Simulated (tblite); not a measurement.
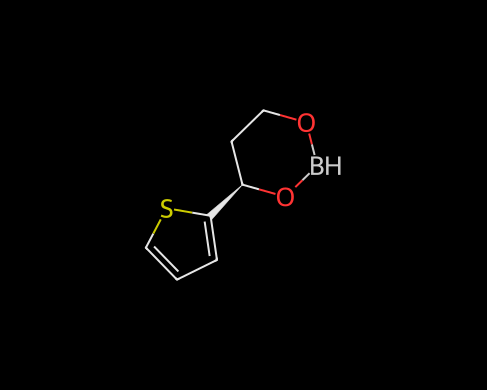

Figure made from data computed with tblite.

2D structure.

Transcribe the drawing into SMILES.

Answer. B1OCC[C@H](c2cccs2)O1

Give the formula, hydrogens included.

Answer. C7H9BO2S.

An optimisation with GFN2-xTB gave a structure of which point group?

Answer. C1.

Timing: the GFN2-xTB harmonic vibrations run behind this (20 atoms in its input) took 1 s of wall time on one thread of Arm Neoverse V1, with a peak memory of 0.18 GiB. The host was shared, so the time is rough.
